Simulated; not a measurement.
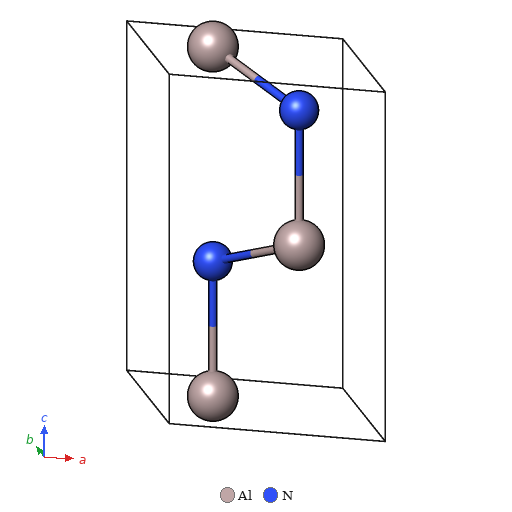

System: AlN, space group P6_3mc (No. 186) (cell built by us, not taken from a database). The picture shows the cell.

Starting cell:
```yaml
crystal:
  lattice:
    - [3.10669, 0.00000, 0.00000]
    - [-1.55335, 2.69048, 0.00000]
    - [0.00000, 0.00000, 4.87902]
  atoms:
    - { symbol: Al, position: [0.33333, 0.66667, 0.99463] }
    - { symbol: Al, position: [0.66667, 0.33333, 0.49463] }
    - { symbol: N, position: [0.33333, 0.66667, 0.38037] }
    - { symbol: N, position: [0.66667, 0.33333, 0.88037] }
```

How it was computed, with an electronic-structure code: Born effective charges by linear response at the zone centre, in units of the proton charge, Cartesian axes of the given cell; DFT, r2SCAN, plane waves, PAW. Level: r2SCAN, no spin polarisation.

- periodic directions: 3
- potentials: PAW
- wave cutoff: 500 eV
- k mesh: 9×9×4

Predict the mean Born effective charge of each atom. The cases: Al 1; Al 2; N 1; N 2.

All are equal in size, 2.58 e, and the charges add up to 0.00 e. Al 1, Al 2, N 1 and N 2 are equally anisotropic; for Al 1: its diagonal components run from 2.52 to 2.70 e.

```csv
atom,mean Born effective charge (e),Born charge xx (e),Born charge zz (e)
Al 1,2.58,2.525,2.698
Al 2,2.58,2.525,2.698
N 1,-2.58,-2.525,-2.698
N 2,-2.58,-2.525,-2.698
```

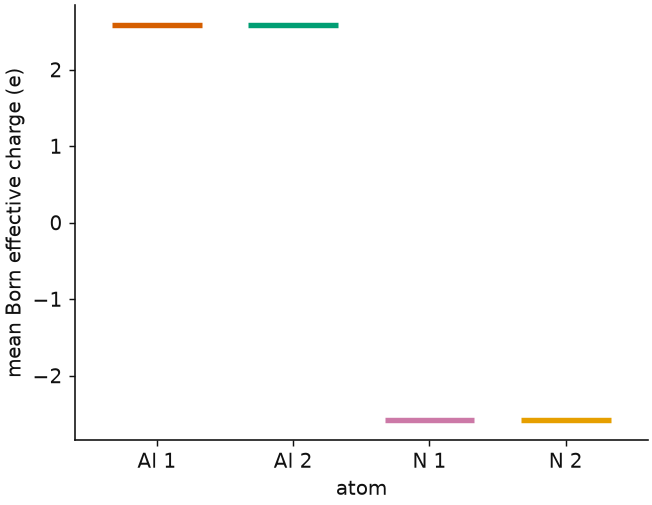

Time and hardware: the run behind this (4 atoms in its input) took 33 s of wall time on 2 threads of AMD EPYC 7R13 (Zen 3), with a peak memory of 0.91 GiB. Launch command: `dft run input.yaml --threads 2 --pin off --max-ram 29491MiB --backend cpu --events-out ev --progress --plain --runs-dir out`. The host was shared with other jobs. The program was a development build.
